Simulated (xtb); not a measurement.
**CH₆F₂Si₂: calculation of the molecule and its ions**

- system: CH₆F₂Si₂, SMILES FC(F)[SiH2][SiH3]
- method: GFN1-xTB (xtb 6.7.1)

The geometry was optimised with GFN2-xTB.

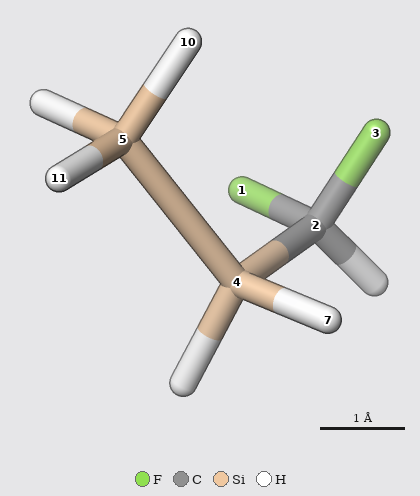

The input geometry (stick view, seen at a tilt; atoms are numbered from 1 in the order of the input). Bond lengths as drawn: C–F 1.37 Å, C–H 1.10 Å, C–Si 1.94 Å, H–Si 1.46 to 1.47 Å and Si–Si 2.32 Å.

**Input file (mol.sdf)**
```

     RDKit          3D

 11 10  0  0  0  0  0  0  0  0999 V2000
   -2.0748    0.7402   -0.0566 F   0  0  0  0  0  0  0  0  0  0  0  0
   -1.0265    0.9435   -0.9096 C   0  0  0  0  0  0  0  0  0  0  0  0
   -0.4381    2.1069   -0.5008 F   0  0  0  0  0  0  0  0  0  0  0  0
    0.2353   -0.5257   -0.7727 Si  0  0  0  0  0  4  0  0  0  0  0  0
    0.9087   -0.6309    1.4418 Si  0  0  0  0  0  4  0  0  0  0  0  0
   -1.4583    1.1386   -1.8996 H   0  0  0  0  0  0  0  0  0  0  0  0
    1.2390   -0.1746   -1.7840 H   0  0  0  0  0  0  0  0  0  0  0  0
   -0.5343   -1.6511   -1.3165 H   0  0  0  0  0  0  0  0  0  0  0  0
   -0.2218   -0.8575    2.3454 H   0  0  0  0  0  0  0  0  0  0  0  0
    1.5865    0.5980    1.8629 H   0  0  0  0  0  0  0  0  0  0  0  0
    1.8497   -1.7445    1.6105 H   0  0  0  0  0  0  0  0  0  0  0  0
  2  1  1  0
  3  2  1  0
  4  2  1  0
  5  4  1  0
  6  2  1  0
  7  4  1  0
  8  4  1  0
  9  5  1  0
 10  5  1  0
 11  5  1  0
M  END
$$$$
```

**File input.inp**
```
$chrg 0
$spin 0
$end
```

Launched with:
```bash
xtb mol.sdf --vipea --molden --pop --gfn 2 -I input.inp > out.txt
```

**What the program printed**
```
* xtb version 6.7.1
   ID    Z sym.   atoms
    1    9 F      1, 3
    2    6 C      2
    3   14 Si     4, 5
    4    1 H      6-11

           -------------------------------------------------
          |                Calculation Setup                |
           -------------------------------------------------

          program call               : xtb mol.sdf --vipea --molden --pop --gfn 2 -I input.inp
          coordinate file            : mol.sdf
          omp threads                :                     1

           -------------------------------------------------
          |                 G F N 1 - x T B                 |
           -------------------------------------------------

      * Hamiltonian:
        H0-scaling (s, p, d)           1.850000    2.250000    2.000000
        zeta-weighting                 0.000000
      * Dispersion:
        s8                             2.400000
        a1                             0.630000
        a2                             5.000000
        s9                             0.000000
      * Repulsion:
        kExp                           1.500000
        rExp                           1.000000
      * Coulomb:
        alpha                          2.000000
        third order                    atomic
        anisotropic                    false
      * Halogen bond correction:
        rad-scale                      1.300000
        damping                        0.440000

          ...................................................
          :                      SETUP                      :
          :.................................................:
          :  # basis functions                  44          :
          :  # atomic orbitals                  42          :
          :  # shells                           24          :
          :  # electrons                        32          :
          :  # halogen bonds                     0          :
          :  max. iterations                   250          :
          :  Hamiltonian                  GFN1-xTB          :
          :  restarted?                      false          :
          :  GBSA solvation                  false          :
          :  PC potential                    false          :
          :  electronic temp.          300.0000000     K    :
          :  accuracy                    1.0000000          :
          :  -> integral cutoff          0.2500000E+02      :
          :  -> integral neglect         0.1000000E-07      :
          :  -> SCF convergence          0.1000000E-05 Eh   :
          :  -> wf. convergence          0.2000000E-04 e    :
          :  Broyden damping             0.4000000          :
          :  net charge                          0          :
          :  unpaired electrons                  0          :
          ...................................................

 iter      E             dE          RMSdq      gap      omega  full diag
   1    -19.3408814 -0.193409E+02  0.541E+00    3.65       0.0  T
   2    -19.4086343 -0.677529E-01  0.316E+00    4.20       1.0  T
   3    -19.4110251 -0.239082E-02  0.106E+00    4.00       1.0  T
   4    -19.4115085 -0.483403E-03  0.184E-01    4.10       1.0  T
   5    -19.4116167 -0.108145E-03  0.214E-02    4.11       1.4  T
   6    -19.4116194 -0.279154E-05  0.676E-03    4.10       4.5  T
   7    -19.4116196 -0.108628E-06  0.358E-03    4.10       8.4  T
   8    -19.4116196 -0.542233E-07  0.309E-04    4.10      97.6  T
   9    -19.4116196 -0.511054E-09  0.547E-05    4.10     551.5  T
  10    -19.4116196 -0.146407E-10  0.136E-05    4.10    2211.2  T

   *** convergence criteria satisfied after 10 iterations ***

         #    Occupation            Energy/Eh            Energy/eV
      -------------------------------------------------------------
         1        2.0000           -0.8627226             -23.4759
       ...           ...                  ...                  ...
        10        2.0000           -0.5305638             -14.4374
        11        2.0000           -0.5188402             -14.1184
        12        2.0000           -0.4972387             -13.5306
        13        2.0000           -0.4942269             -13.4486
        14        2.0000           -0.4927824             -13.4093
        15        2.0000           -0.4562524             -12.4153
        16        2.0000           -0.4317069             -11.7473 (HOMO)
        17                         -0.2810001              -7.6464 (LUMO)
        18                         -0.2804175              -7.6305
        19                         -0.2254130              -6.1338
        20                         -0.2188840              -5.9561
        21                         -0.1980736              -5.3899
       ...                                ...                  ...
        42                          1.5338661              41.7386
      -------------------------------------------------------------
                  HL-Gap            0.1507069 Eh            4.1009 eV
             Fermi-level           -0.3563535 Eh           -9.6969 eV

 SCC (total)                   0 d,  0 h,  0 min,  0.008 sec
 SCC setup                      ...        0 min,  0.000 sec (  0.787%)
 Dispersion                     ...        0 min,  0.000 sec (  0.329%)
 classical contributions        ...        0 min,  0.000 sec (  0.079%)
 integral evaluation            ...        0 min,  0.002 sec ( 23.019%)
 iterations                     ...        0 min,  0.003 sec ( 34.202%)
 molecular gradient             ...        0 min,  0.003 sec ( 39.995%)
 printout                       ...        0 min,  0.000 sec (  1.452%)

         :::::::::::::::::::::::::::::::::::::::::::::::::::::
         ::                     SUMMARY                     ::
         :::::::::::::::::::::::::::::::::::::::::::::::::::::
         :: total energy             -19.322993364294 Eh    ::
         :: gradient norm              0.016625760770 Eh/a0 ::
         :: HOMO-LUMO gap              4.100942286753 eV    ::
         ::.................................................::
         :: SCC energy               -19.411619611821 Eh    ::
         :: -> electrostatic           0.045809848556 Eh    ::
         :: repulsion energy           0.092209274282 Eh    ::
         :: dispersion energy         -0.003583026754 Eh    ::
         :: halogen bond corr.         0.000000000000 Eh    ::
         :: add. restraining           0.000000000000 Eh    ::
         :: total charge               0.000000000000 e     ::
         :::::::::::::::::::::::::::::::::::::::::::::::::::::

           -------------------------------------------------
          |        vertical delta SCC IP calculation        |
           -------------------------------------------------

 iter      E             dE          RMSdq      gap      omega  full diag
   1    -18.8785529 -0.188786E+02  0.127E+00    4.10       0.0  T
   2    -18.8876474 -0.909449E-02  0.117E+00    3.91       1.0  T
   3    -18.8909751 -0.332765E-02  0.772E-01    3.75       1.0  T
   4    -18.8897653  0.120974E-02  0.404E-01    3.70       1.0  T
   5    -18.8913737 -0.160835E-02  0.535E-02    3.65       1.0  T
   6    -18.8914016 -0.278930E-04  0.234E-02    3.67       1.3  T
   7    -18.8914056 -0.402412E-05  0.388E-03    3.67       7.8  T
   8    -18.8914057 -0.784295E-07  0.334E-04    3.67      90.3  T
   9    -18.8914057  0.765230E-09  0.359E-04    3.67      84.0  T
  10    -18.8914057 -0.217759E-08  0.753E-05    3.67     400.4  T
  11    -18.8914057  0.261871E-10  0.841E-05    3.67     358.4  T
     SCC iter.                  ...        0 min,  0.002 sec
     gradient                   ...        0 min,  0.003 sec
------------------------------------------------------------------------
empirical IP shift (eV):    4.8455
delta SCC IP (eV):    9.3102
------------------------------------------------------------------------
           -------------------------------------------------
          |        vertical delta SCC EA calculation        |
           -------------------------------------------------

 iter      E             dE          RMSdq      gap      omega  full diag
   1    -19.5248267 -0.195248E+02  0.238E+00    0.06       0.0  T
   2    -19.5831446 -0.583178E-01  0.174E+00    0.08       1.0  T
   3    -19.5870507 -0.390611E-02  0.138E+00    0.10       1.0  T
   4    -19.5894779 -0.242725E-02  0.518E-01    0.13       1.0  T
   5    -19.5895075 -0.296203E-04  0.142E-01    0.13       1.0  T
   6    -19.5895221 -0.145613E-04  0.443E-02    0.14       1.0  T
   7    -19.5895257 -0.363068E-05  0.259E-02    0.14       1.2  T
   8    -19.5895278 -0.209430E-05  0.775E-03    0.14       3.9  T
   9    -19.5895281 -0.267989E-06  0.909E-04    0.14      33.2  T
  10    -19.5895281 -0.203365E-08  0.338E-04    0.14      89.3  T
  11    -19.5895281 -0.373074E-09  0.652E-05    0.14     462.4  T
  12    -19.5895281 -0.666489E-11  0.421E-05    0.14     715.5  T
     SCC iter.                  ...        0 min,  0.002 sec
     gradient                   ...        0 min,  0.003 sec
------------------------------------------------------------------------
empirical EA shift (eV):    4.8455
delta SCC EA (eV):   -0.0044
------------------------------------------------------------------------
           -------------------------------------------------
          |                Property Printout                |
           -------------------------------------------------

    * Orbital Energies and Occupations

         #    Occupation            Energy/Eh            Energy/eV
      -------------------------------------------------------------
         1        2.0000           -0.6924924             -18.8437
       ...           ...                  ...                  ...
         5        2.0000           -0.4393192             -11.9545
         6        2.0000           -0.4386383             -11.9360
         7        2.0000           -0.4268720             -11.6158
         8        2.0000           -0.3997384             -10.8774
         9        2.0000           -0.3773070             -10.2670
        10        2.0000           -0.3635077              -9.8915
        11        2.0000           -0.3508212              -9.5463
        12        2.0000           -0.3203718              -8.7178
        13        2.0000           -0.3153933              -8.5823
        14        2.0000           -0.3123680              -8.5000
        15        2.0000           -0.2828224              -7.6960
        16        2.0000           -0.2602310              -7.0812
        17        0.9372           -0.0823706              -2.2414 (HOMO)
        18        0.0628           -0.0772359              -2.1017 (LUMO)
        19                         -0.0292545              -0.7961
        20                         -0.0141854              -0.3860
        21                          0.0081950               0.2230
        22                          0.0340410               0.9263
        23                          0.0705049               1.9185
        24                          0.0768058               2.0900
        25                          0.0914201               2.4877
        26                          0.0934682               2.5434
        27                          0.0961656               2.6168
        28                          0.0981293               2.6702
       ...                                ...                  ...
        42                          1.7277238              47.0138
      -------------------------------------------------------------
                  HL-Gap            0.0051346 Eh            0.1397 eV
             Fermi-level           -0.1255520 Eh           -3.4164 eV

  Mulliken/CM5 charges         n(s)   n(p)   n(d)
     1     -0.29877 -0.32023   1.826  5.473  0.000
     2      0.35378  0.37104   1.051  2.595  0.000
     3     -0.29884 -0.32031   1.826  5.473  0.000
     4     -0.25016 -0.45780   1.262  2.362  0.626
     5     -0.10190 -0.35504   1.245  2.276  0.581
     6     -0.01323  0.04827   1.013  0.000  0.000
     7     -0.07116  0.01415   1.071  0.000  0.000
     8     -0.07087  0.01435   1.071  0.000  0.000
     9     -0.07465  0.01039   1.075  0.000  0.000
    10     -0.07413  0.01082   1.074  0.000  0.000
    11     -0.10006 -0.01566   1.100  0.000  0.000

Wiberg/Mayer (AO) data.
largest (>0.10) Wiberg bond orders for each atom

 ---------------------------------------------------------------------------
     #   Z sym  total        # sym  WBO       # sym  WBO       # sym  WBO
 ---------------------------------------------------------------------------
     1   9      1.017 --     2      0.881
     2   6      3.626 --     6      0.954     3      0.881     1      0.881
                             4      0.837
     3   9      1.017 --     2      0.881
     4  14      4.352 --     5      1.408     7      0.928     8      0.928
                             2      0.837
     5  14      4.316 --     4      1.408    10      0.928     9      0.928
                            11      0.922
     6   1      1.033 --     2      0.954
     7   1      0.987 --     4      0.928
     8   1      0.987 --     4      0.928
     9   1      0.986 --     5      0.928
    10   1      0.986 --     5      0.928
    11   1      0.987 --     5      0.922
 ---------------------------------------------------------------------------

Topologies differ in bond orders
Writing corrected topology to xtbtopo.sdf

MOs/occ written to file <molden.input>

 dipole moment from electron density (au)
     X       Y       Z
  -0.5301   0.4013  -0.6785  total (Debye):    2.415

           -------------------------------------------------
          | TOTAL ENERGY              -19.500901847413 Eh   |
          | GRADIENT NORM               0.071727565774 Eh/α |
          | HOMO-LUMO GAP               0.139720100996 eV   |
           -------------------------------------------------

------------------------------------------------------------------------
------------------------------------------------------------------------
 total:
 *  cpu-time:     0 d,  0 h,  0 min,  0.028 sec
 * ratio c/w:     1.000 speedup
 SCF:
 *  cpu-time:     0 d,  0 h,  0 min,  0.022 sec
 * ratio c/w:     1.000 speedup
```

**Results in brief**

| quantity | value |
| --- | --- |
| outcome | converged |
| electrons treated | 32 |
| total energy | −19.322993 hartree |
| dispersion energy | −0.003583 hartree |
| basis functions | 44 |
| hardware | 1 thread of Arm Neoverse V2, 24 GiB of memory available, shared host |
| peak memory | 0.075 GiB |
